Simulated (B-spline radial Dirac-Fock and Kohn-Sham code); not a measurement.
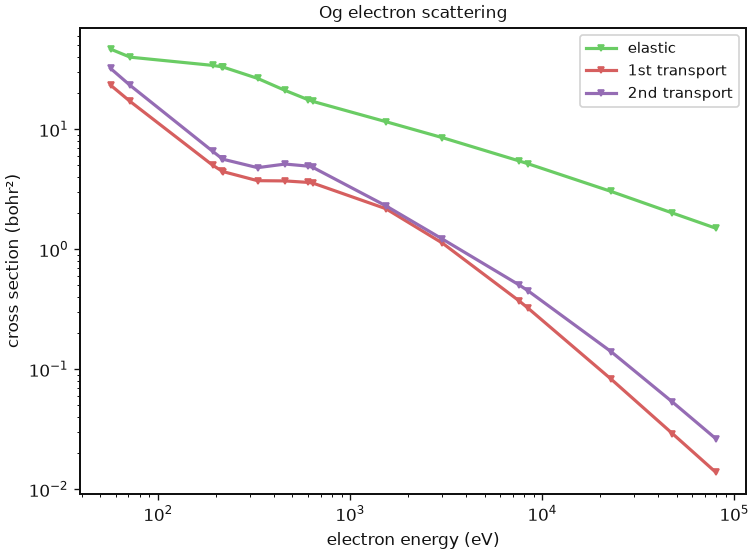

Integrated elastic and transport cross sections for electrons against energy. Species: the oganesson atom. Computed with a radial B-spline solver: Dirac partial waves in the static Dirac–Fock field with Furness–McCarthy exchange, no polarisation or absorption.

> What are the elastic and first transport cross sections at 3.02 keV?

8.51 and 1.12 bohr².

> Why does the transport cross section fall faster?

It weights each event by 1 − cos θ, and fast electrons are deflected by small angles: at 80.2 keV it is 110 times smaller than the elastic one.
